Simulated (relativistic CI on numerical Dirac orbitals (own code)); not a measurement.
```
atom Ag  Z=47  charge=3  electrons=44
nucleus A=107  rms_radius_fm=4.5454
hamiltonian dirac-coulomb  breit=on  qed=on  c_scale=1
orbitals kli  potential=per-configuration
slater_scale 0.8
correlation none
mixing on
configurations
  [Kr] 4d8
  [He] 2s2 2p5 3s2 3p6 3d10 4s2 4p6 4d9
end
absorption L2,3 T=10 lorentz=2.4 gauss=0.5
crystal_field D4h 10Dq=20850 Ds=2210 Dt=-720
```

Multiplet model: relativistic Dirac–Coulomb–Breit theory, one configuration a step, Slater integrals scaled by 0.8, 10 K, Voigt broadening (Lorentzian 2.4 eV, Gaussian 0.5 eV full widths), computed with a radial Dirac CI code. Dichroism is for the ground state at zero temperature, magnetised by an exchange field of 10 meV on Sz.

The L₂,₃ X-ray absorption spectrum that results:

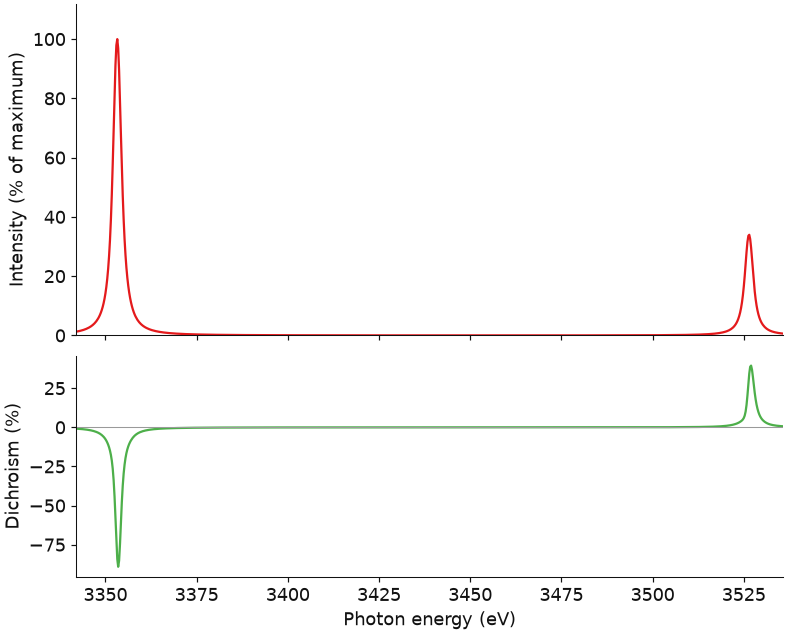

The main maxima lie at 3353.2 eV (100) and 3526.4 eV (34), heights in % of the largest; the centroid is at 3396.6 eV. The lower edge holds 0.75 of the intensity (branching ratio, edges parted at 3442 eV), and the core spin-orbit splitting of the orbitals is 178 eV. The ground state has S = 1.00. The circular dichroism (Δm = −1 less Δm = +1) is largest at 3353.5 eV, −89 % of the isotropic maximum; its integrals over the lower and upper edge are −0.176 and 0.078 of the sum over the three polarisations. The magnetised ground state has ⟨Lz⟩ = −0.35 and ⟨Sz⟩ = −0.99.

Caveat: free-ion energies, so absolute edge positions are off by a few eV from solids.
